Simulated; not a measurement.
Run report: HfN, single-point calculation

- system: HfN (Fm-3m, 4 atoms in the cell)
- method: DFT, LDA, all-electron LAPW, scalar-relativistic, no spin polarisation

It belongs to a series of runs on one base structure; here: bulk in the slab's orientation, LAPW.

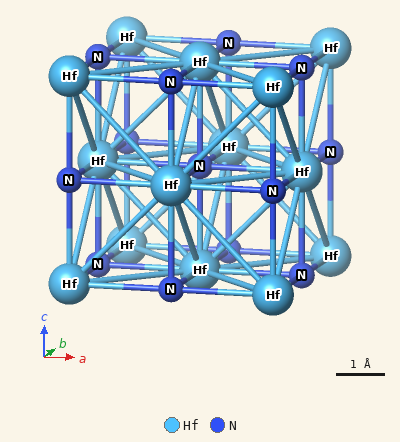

Fig. 1: The structure (ball-and-stick view of the cell 2 times as large as that of the calculation, set on its symmetry axes, seen slightly off an axis). Near neighbours in the crystal (not all of them lie inside the picture): Hf has 12 Hf at 3.16 Å and 6 N at 2.23 Å; N has 6 Hf at 2.23 Å.

## Input
```yaml
crystal:
  lattice:
    - [2.2340571097, 2.2340571097, 0.0]
    - [-2.2340571097, 2.2340571097, 0.0]
    - [0.0, 0.0, 4.4681142194]
  atoms:
    - { symbol: Hf, position: [0.0, 0.0, 0.0] }
    - { symbol: Hf, position: [0.5, 0.5, 0.5] }
    - { symbol: "N", position: [0.5, 0.5, 0.0] }
    - { symbol: "N", position: [0.0, 0.0, 0.5] }
kpoints:
  mp_grid: { grid: [13, 13, 9] }
scf:
  occupations: { method: fermi_dirac, width: 0.08 }
hamiltonian:
  xc: lda
  pseudopotentials: { kind: all_electron, lapw: { basis_error: 0.001 } }
output:
  forces: true
  stress: true
  eigenvalues: true
```

Launched with:
```bash
dft run input.yaml --threads 2 --pin off --max-ram 4096MiB --backend cpu --events-out ev --progress --plain --runs-dir out
```

## Log
```
LAPW: plane waves up to 9.597 Å⁻¹, error target 1.0e-3 eV per atom; small_component_spin mean_spin; N in spheres of 0.943 Å, 7 of its electrons in bands, Dirac shells []; Hf in spheres of 1.291 Å, 42 of its electrons in bands, Dirac shells [] (how accurate: hamiltonian.pseudopotentials.lapw.basis_error, Limitations)
Engine: dft, aarch64-unknown-linux-gnu
Pseudopotentials: kind: all_electron
Pseudopotential: Hf, LAPW, valence charge 42, lapw/all_electron/scalar/gaussian/Hf, Koelling and Harmon's equation, gaussian nucleus
Pseudopotential: N, LAPW, valence charge 7, lapw/all_electron/scalar/gaussian/N, Koelling and Harmon's equation, gaussian nucleus
Functional definition: SPW92
  exchange = slater_x
  correlation = pw_c
Crystal: 4 atoms, lattice volume = 44.601 Å³
Basis set: ecut = 350.8810832020814 eV, 673 PW (Γ), exchange–correlation at level 2
Bands: 59, of which v1, the nominal top of the filled ones, is band 49 counted from 1 (48 counted from 0)
Symmetry: 32 space group operations
Space group: Fm-3m (ITA 225), of the structure as read, at distance tolerance 3.5e-5 Å
k-points: 140 of 1521
Non-local potential: Hf, projectors of the file, none
Non-local potential: N, projectors of the file, none
Initial density: superposition of atomic densities (chi_scale 0.1, normalization cell, long waves kept (reshape's long-wave potential 0.00 eV rms))
Initial wavefunctions: plane waves of lowest kinetic energy (no species holds an atomic orbital)
Functional: x = slater, c = lda
iter 1 solved again at ethr=9.37e-3 eV; its pass at ethr=1.00e-1 eV (dr2=9.18e0 eV) is discarded
SCF iter   1: F=—  HF=-822983.719598 eV  |F-HF|=—  |Δ(HF+E_count)|=         —  Δρ=1.28e-1  dr2=9.18e0  ethr=9.37e-3  ⟨swp⟩=2.0  Hψ=51518  notcnv=0
preconditioner: auto → Kerker (q_TF=auto, 3.111 Å⁻¹)  [metal: Δε(μ)=0.011 eV  Ē_g=18.910 eV  σ=0.080 eV  W_gap=0.03  n_scr=20 (ndim 8)  ℏωp=42.3 eV  f_vac=0.000  D(μ)=1.08/eV (n_scr^D=6)]
iter 2 solved again at ethr=3.99e-4 eV; its pass at ethr=9.37e-3 eV (dr2=3.91e-1 eV) is discarded
SCF iter   2: F=—  HF=-822980.066466 eV  |F-HF|=—  |Δ(HF+E_count)|=    3.65e0  Δρ=2.82e-2  dr2=3.91e-1  ethr=3.99e-4  ⟨swp⟩=2.0  Hψ=41169  notcnv=0
SCF iter   3: F=—  HF=-822979.950724 eV  |F-HF|=—  |Δ(HF+E_count)|=         —  Δρ=3.36e-2  dr2=7.06e-1  ethr=3.99e-4  ⟨swp⟩=2.0  Hψ=26048  notcnv=0
the basis was enlarged: its passes take 227.5 KiB over the memory plan, 2 of 2 planned eigensolver slots
SCF iter   4: F=—  HF=-822979.940565 eV  |F-HF|=—  |Δ(HF+E_count)|=   1.02e-2  Δρ=1.62e-2  dr2=1.67e-1  ethr=3.99e-4  ⟨swp⟩=2.0  Hψ=24626  notcnv=0
SCF iter   5: F=—  HF=-822979.781580 eV  |F-HF|=—  |Δ(HF+E_count)|=   1.59e-1  Δρ=4.04e-3  dr2=3.06e-3  ethr=1.71e-4  ⟨swp⟩=2.0  Hψ=24898  notcnv=0
SCF iter   6: F=—  HF=-822979.778206 eV  |F-HF|=—  |Δ(HF+E_count)|=   3.37e-3  Δρ=1.81e-3  dr2=2.17e-3  ethr=3.12e-6  ⟨swp⟩=2.8  Hψ=25290  notcnv=0
SCF iter   7: F=—  HF=-822979.777819 eV  |F-HF|=—  |Δ(HF+E_count)|=   3.87e-4  Δρ=5.34e-4  dr2=1.49e-4  ethr=2.21e-6  ⟨swp⟩=2.0  Hψ=25012  notcnv=0
SCF iter   8: F=—  HF=-822979.777813 eV  |F-HF|=—  |Δ(HF+E_count)|=   5.92e-6  Δρ=1.26e-4  dr2=7.93e-6  ethr=1.52e-7  ⟨swp⟩=2.0  Hψ=25012  notcnv=0
SCF iter   9: F=—  HF=-822979.777811 eV  |F-HF|=—  |Δ(HF+E_count)|=   1.88e-6  Δρ=3.66e-5  dr2=5.49e-7  ethr=8.09e-9  ⟨swp⟩=2.0  Hψ=25012  notcnv=0
SCF iter  10: F=—  HF=-822979.777811 eV  |F-HF|=—  |Δ(HF+E_count)|=   1.43e-7  Δρ=1.08e-5  dr2=5.59e-8  ethr=5.60e-10  ⟨swp⟩=2.0  Hψ=25012  notcnv=0
SCF iter  11: F=-822979.777811 eV  HF=-822979.777811 eV  |F-HF|=5.08e-8  |Δ(HF+E_count)|=   1.30e-8  Δρ=6.72e-6  dr2=2.40e-8  ethr=5.71e-11  ⟨swp⟩=3.0  Hψ=25837  notcnv=0
SCF 1 converged in 11 iterations: F = -822979.777811 eV  dr2 = 2.40e-8
```

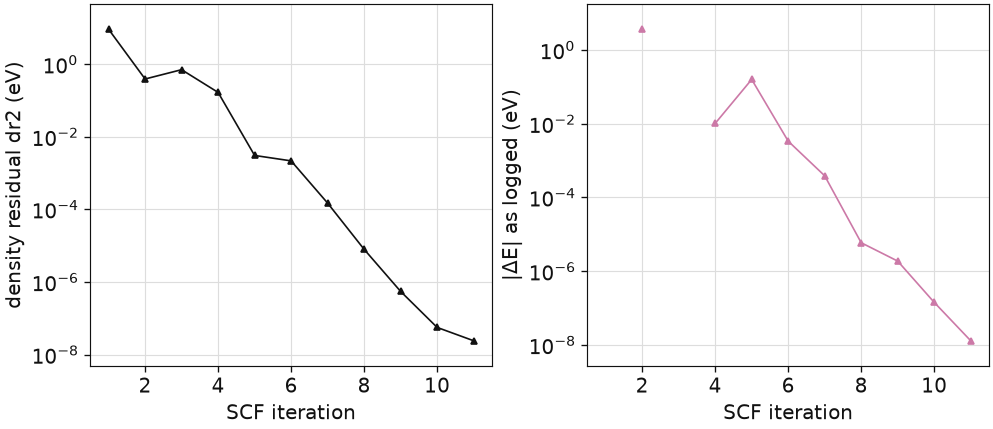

Fig. 2: Convergence of the self-consistent field: density residual dr2 and size of the energy change against the SCF iteration. The residual falls almost steadily, with no more than small rises.

```
SCF converged after 11 iterations
Free energy (F): -822979.777811 eV
Harris-Foulkes:  -822979.777811 eV  (|F-HF|=5.08e-8)
Internal energy: -822979.752607 eV  (E = F + TS)
E sigma→0 (E₀):  -822979.765209 eV
Entropy (-TS):   -0.025204 eV (-6.301 meV/atom)
Fermi energy:    24.677831 eV
--- Per-component energies (eV) ---
  E_band       = -8698.039615
  E_kinetic    = 915128.359715
  E_xc         = -16698.818979
  E_electrostatic = -1721409.293342  (all electrons and nuclei)
  E_smearing   = -0.025204  (= −TS)
  E_closure    = 0.000000  (closes the sum)
  E_atoms      = -822937.351189  (free atoms, spherical and without spin; not in F)
  Σ components = -822979.777811   (vs F -822979.777811, Δ=0.00e0)
  Basis errors (estimates in eV, not in F): energy 3.4e-4 per atom: plane waves 3.1e-4 (1.7e-4 summed), levels above the bands 2.3e-47, relativity 9.8e-9, radial functions 3.6e-5, core shells 6.7e-7; eigenvalues (radial functions only) 5.4e-6; not estimated: angular momenta, meshes, grids; target (lapw.basis_error) 1.0e-3; muffin-tin radii N 0.943 Å, Hf 1.291 Å
--- Forces (eV/Å), atoms counted from 1 ---
  atom   1  Hf    -0.00000000     0.00000000     0.00000000
  atom   2  Hf    -0.00000000     0.00000000     0.00000000
  atom   3  N      0.00000000     0.00000000    -0.00000000
  atom   4  N     -0.00000000     0.00000000     0.00000000
  max |Σ_I F_I| component: 3.94e-30 eV/Å
--- Stress (GPa, compression-positive) ---
       -0.022953      -0.000000       0.000000
       -0.000000      -0.022953       0.000000
        0.000000       0.000000       0.488429
  P = ⅓ Tr σ = 0.1475 GPa (1.475 kbar)
--- Band table (eV; the first three rows and the last of 140) ---
  k-point 0: bands = ["-349.5877", "-349.5877", "-348.4719", "-348.4719", "-348.4719", "-348.4719", "-348.4712", "-348.4712", "-176.8536", "-176.8536", "-176.8530", "-176.8530", "-176.8513", "-176.8513", "-176.8506", "-176.8506", "-176.8506", "-176.8506", "-37.8971", "-37.8008", "-7.1905", "-6.6398", "-6.6398", "-6.2881", "-6.2881", "-6.2867", "7.1978", "8.3096", "12.1154", "12.1154", "12.1159", "12.1561", "12.1704", "12.1704", "12.1886", "12.2151", "12.2218", "12.2218", "12.2436", "12.2669", "12.2669", "12.2671", "19.3275", "20.6754", "21.0909", "21.0909", "21.7745", "21.7745", "21.7750", "24.2315", "24.2329", "24.2329", "26.6333", "26.6340", "26.8992", "28.8669", "30.3904", "30.3904", "30.6839"]
  k-point 1: bands = ["-349.5877", "-349.5877", "-348.4719", "-348.4719", "-348.4719", "-348.4719", "-348.4712", "-348.4712", "-176.8536", "-176.8536", "-176.8530", "-176.8530", "-176.8513", "-176.8513", "-176.8506", "-176.8506", "-176.8506", "-176.8506", "-37.8942", "-37.8037", "-7.1697", "-6.6294", "-6.6294", "-6.3219", "-6.2989", "-6.2989", "7.2990", "8.3515", "12.1181", "12.1181", "12.1191", "12.1584", "12.1710", "12.1710", "12.1909", "12.2201", "12.2213", "12.2213", "12.2405", "12.2646", "12.2648", "12.2648", "19.0874", "20.7507", "21.0608", "21.0608", "21.1430", "21.6192", "21.6192", "24.0611", "24.5528", "24.5528", "26.6886", "26.8722", "27.5220", "28.7824", "30.3041", "30.3041", "30.4464"]
  k-point 2: bands = ["-349.5877", "-349.5877", "-348.4719", "-348.4719", "-348.4719", "-348.4719", "-348.4712", "-348.4712", "-176.8536", "-176.8536", "-176.8530", "-176.8530", "-176.8513", "-176.8513", "-176.8506", "-176.8506", "-176.8506", "-176.8506", "-37.8858", "-37.8121", "-7.1079", "-6.5993", "-6.5993", "-6.4199", "-6.3298", "-6.3298", "7.5755", "8.4513", "12.1258", "12.1258", "12.1302", "12.1651", "12.1714", "12.1714", "12.1974", "12.2208", "12.2208", "12.2316", "12.2319", "12.2575", "12.2589", "12.2589", "18.5248", "19.9307", "20.9737", "20.9860", "20.9860", "21.3203", "21.3203", "23.6135", "25.3320", "25.3320", "26.8508", "27.1000", "28.5475", "29.1757", "29.8677", "29.9976", "29.9976"]
  k-point 139: bands = ["-349.5877", "-349.5877", "-348.4719", "-348.4719", "-348.4719", "-348.4719", "-348.4712", "-348.4712", "-176.8536", "-176.8536", "-176.8530", "-176.8530", "-176.8513", "-176.8513", "-176.8506", "-176.8506", "-176.8506", "-176.8506", "-37.8015", "-37.8013", "-6.9841", "-6.9625", "-6.8993", "-6.8671", "-6.6596", "-6.6531", "8.9638", "8.9661", "12.1713", "12.1723", "12.1876", "12.1906", "12.1914", "12.1933", "12.2127", "12.2139", "12.2155", "12.2165", "12.2430", "12.2433", "12.2868", "12.2872", "18.3553", "18.3664", "19.1744", "19.1876", "19.2372", "19.2620", "25.1930", "25.2069", "26.5356", "26.5532", "30.2971", "30.3185", "30.4457", "30.6093", "31.1720", "31.3114", "35.3127"]
```

## Key numbers

- outcome: converged
- space group (tolerance 0.01 Å): Fm-3m (225)
- electrons in bands (core shells apart): 98
- free energy: −822979.7778 eV
- Fermi energy: 24.678 eV
- pressure: 0.15 GPa
- largest force (length of the vector): under 0.001 eV/Å
- hardware: 2 threads of Arm Neoverse V2, 24 GiB of memory available, shared host
- wall time: 90 s (CPU time 3 min)
- peak memory: 1.1 GiB

Spin–orbit coupling is left out, which matters for Hf.
